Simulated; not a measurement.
# A thicker film of CaF2 (110) from five thinner ones

In a field along its normal an insulating film takes a dipole p. Written as a length, p/(ε₀AE), it should grow by 1 − 1/ε for each ångström added.

How it was computed: unnamed code, plane waves with PAW datasets (the program's set soft_2), PBEsol; fluorite films relaxed at a bulk in-plane lattice constant near the measured one, then held in weak fields of both signs with a dipole correction (A is the cell's area, E the outer field).

```tsv
run	distance between the outer atoms (Å)	p/(ε₀AE) (Å)
4 units	5.728	4.558
5 units	7.619	5.658
6 units	9.529	6.733
7 units	11.430	7.819
9 units	15.241	9.985
12 units	20.959	?
```

Q: Estimate the withheld value from the rows shown.

A least-squares line through the 5 rows shown has slope 0.5698 and intercept 1.3042; no row lies more than 0.012 Å off it. That slope means ε = 1/(1 − 0.5698) = 2.32. At 20.959 it gives 0.5698 × 20.959 + 1.3042 = 13.247 Å, beyond the rows fitted. Rounding and scatter of the rows alone allow about ±0.029 Å there.

The run itself gives 13.237 Å: a miss of −0.010 Å, or 0.1 % of the value. The length is met to within 1 %, though ε is more sensitive than the length: the two thickest films give ε = 2.32.

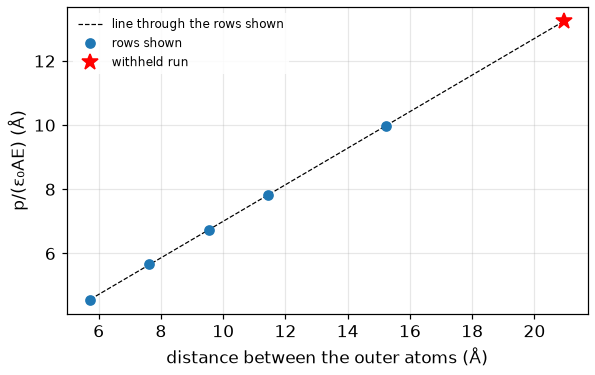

The fit and the withheld run.

**Limits.** This is the electronic response alone. A unit is one step of the cut along the normal (a plane, a pair of planes or a cell), and the layers relax along it, away from their bulk spacing where the functional's lattice constant differs from the one held.

Measured cost of this study's runs, whether or not they are used above (PBEsol, CaF2, k-mesh 8×6×1, cutoff 420 eV), all on 16 threads of Arm Neoverse V1, shared host:

| run | atoms | runs | wall time |
| --- | --- | --- | --- |
| relaxation of atoms | 12 | 3 | 18 to 25 s each |
| SCF | 12 | 3 | 6.2 to 8.5 s each |
| relaxation of atoms | 15 | 1 | 38 s |
| SCF | 15 | 3 | 11 to 12 s each |
| relaxation of atoms | 18 | 3 | 31 to 57 s each |
| SCF | 18 | 3 | 15 to 16 s each |
| relaxation of atoms | 21 | 1 | 62 s |
| SCF | 21 | 3 | 18 to 20 s each |
| relaxation of atoms | 27 | 3 | 76 s to 1.7 min each |
| SCF | 27 | 3 | 29 to 32 s each |
| relaxation of atoms | 36 | 1 | 3.2 min |
| SCF and DOS | 36 | 1 | 54 s |
| SCF | 36 | 2 | 60 s each |

[Logs are printed without paths, hosts, clocks, repeated set-up lines and the standing remarks that a program may print on its own settings, such as how far it seeks lower states.]
